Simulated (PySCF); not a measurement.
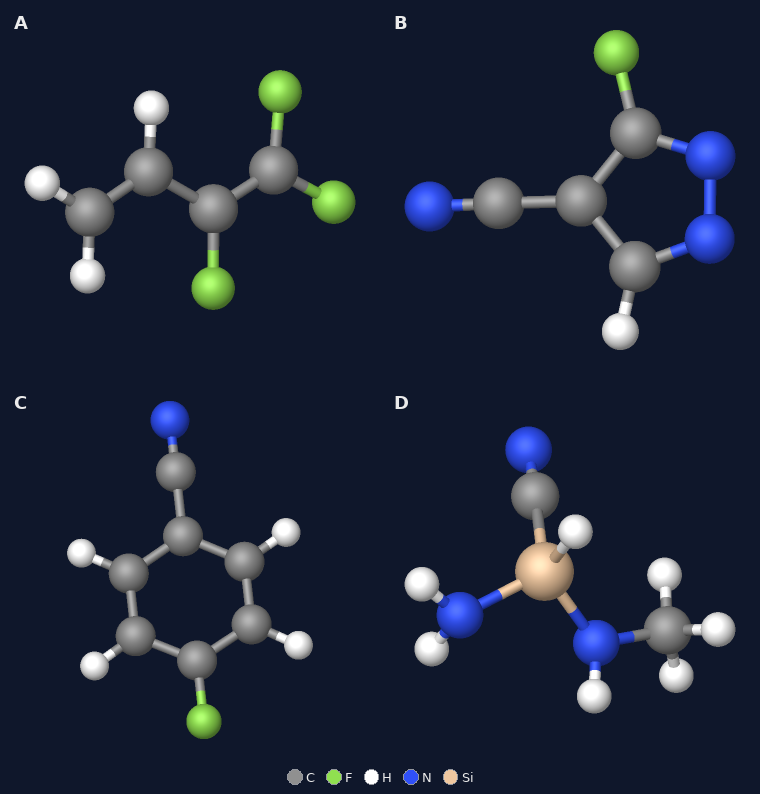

(Drawn from a calculation with PySCF.)

```xyz
13
charge 0, multiplicity 1
N     3.5274   -0.7379   -0.4670
C     2.4152   -0.5053   -0.3188
C     1.0417   -0.2179   -0.1375
C     0.1251   -1.2631   -0.0119
C    -1.2158   -0.9847    0.1630
C    -1.6218    0.3391    0.2099
F    -2.9272    0.6124    0.3785
C    -0.7286    1.3912    0.0889
C     0.6117    1.1090   -0.0849
H     0.4696   -2.2853   -0.0525
H    -1.9446   -1.7733    0.2633
H    -1.0872    2.4075    0.1324
H     1.3303    1.9087   -0.1811
```

**Which picture belongs to the input above?**

C. The file holds C7H4FN, `N#Cc1ccc(F)cc1`.

Time and hardware: 4 timed runs behind this (inputs of 9 to 13 atoms) took 9.2 to 21 s of wall time each, on one thread (processor not recorded).
